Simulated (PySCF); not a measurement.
# C3H8ClOSi2 (doublet): what the fields show

Input

```
{"job": {"kind": "epr", "basis": "pcH-1"}, "charge": 0, "multiplicity": 2}
C     -1.695635    -0.441822     0.062084
C     -0.595772     0.165291    -0.808683
C      0.679104    -0.692008    -0.742641
Si     1.707762    -0.103864     0.751086
Cl     3.680644    -0.067177     0.394073
O      1.153213     1.421208     0.847290
Si    -0.131109     1.900685    -0.092116
H     -1.369006    -0.516285     1.097845
H     -2.597706     0.165667     0.027129
H     -1.947500    -1.444061    -0.284334
H     -0.963394     0.198930    -1.838105
H      0.417919    -1.749850    -0.706042
H      1.260703    -0.549233    -1.657105
H      1.437864    -0.749279     2.026096
H     -1.041501     2.469786     0.901510
```

Launched as:

```sh
OMP_NUM_THREADS=1 python probes_run.py task.json out
```

Geometry: GFN2-xTB.

All numbers below come from UKS B3LYP, pcH-1 on C Cl H O Si, non-relativistic, mean-field spin-orbit, GIAO (PySCF 2.14.0, density-fitted response routines).

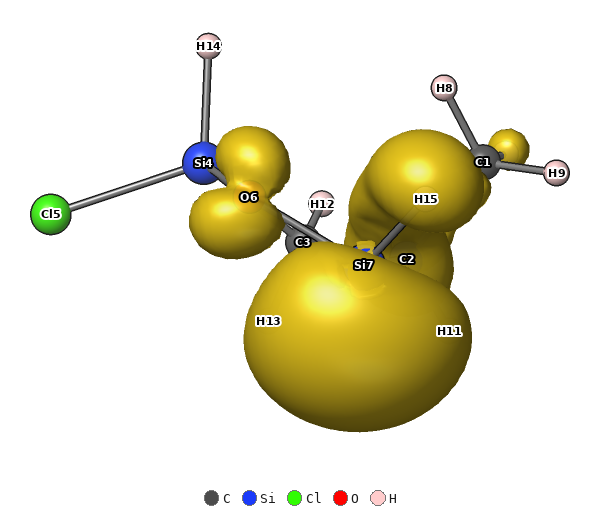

Figure 1. Isosurfaces of the spin density at +0.015 (yellow) and −0.015 e/Å³ (cyan), seen from one side.

Q: Which atoms carry the spin?

A: The unpaired spin (1 electron) lies mostly on Si7 (about 0.7), H15 (about 0.1) and O6 (about 0.1), in electrons by Hirshfeld's partition. Only one sign reaches the isovalue.

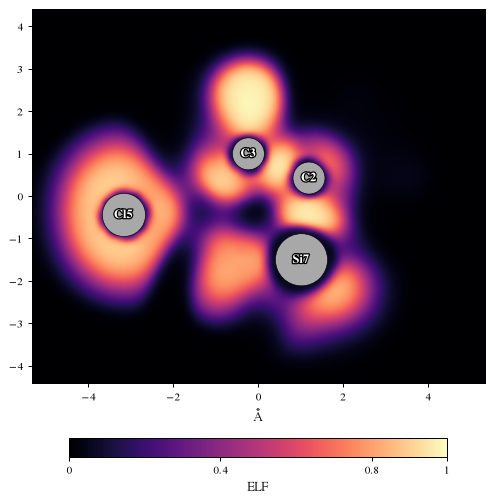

Figure 2. ELF on the plane of atoms C3, C2 and Si7. Grey discs cover the atomic cores.

Q: Read the bonding off the picture.

A:
- The section cuts through C, Cl and Si sites.
- C–C (1.54 Å): the ELF peaks at about 0.95 between the atoms; a covalent bond.
- C–Si (1.93 Å): the ELF peaks at about 0.95 between the atoms: a shared electron pair.
- The ELF also peaks beside O6 and Cl5, away from the bonds: non-bonding electrons, paired or unpaired.

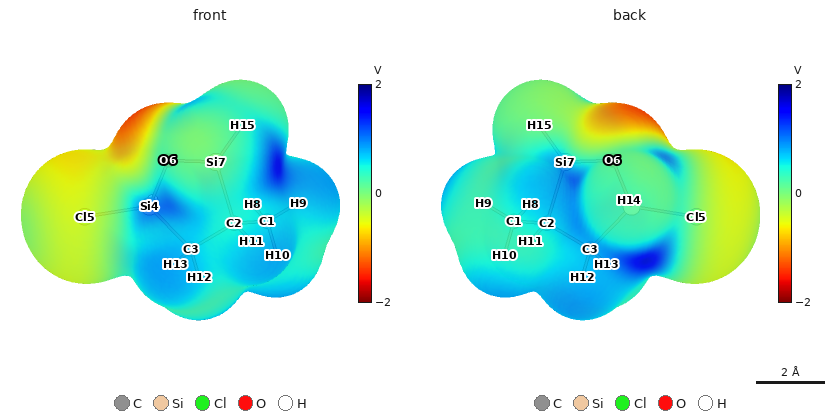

Figure 3. The molecular electrostatic potential painted on the density surface at 0.002 e/bohr³, seen from the front and from behind; red is negative and blue positive.

Q: Which sites attract a positive test charge, and which a negative one?

A: A positive charge is drawn to the negative regions and a negative charge to the positive ones. The most negative region (about −1.3 V) lies over O6, the most positive (about +1.5 V) over Si4 and Si7. O6 is a likely acceptor of a hydrogen bond.

Time and hardware: the PySCF run behind this (15 atoms in its input) took 1.9 min on one thread of Arm Neoverse V1, with a peak memory of 0.97 GiB. The host was shared, so the time is rough.
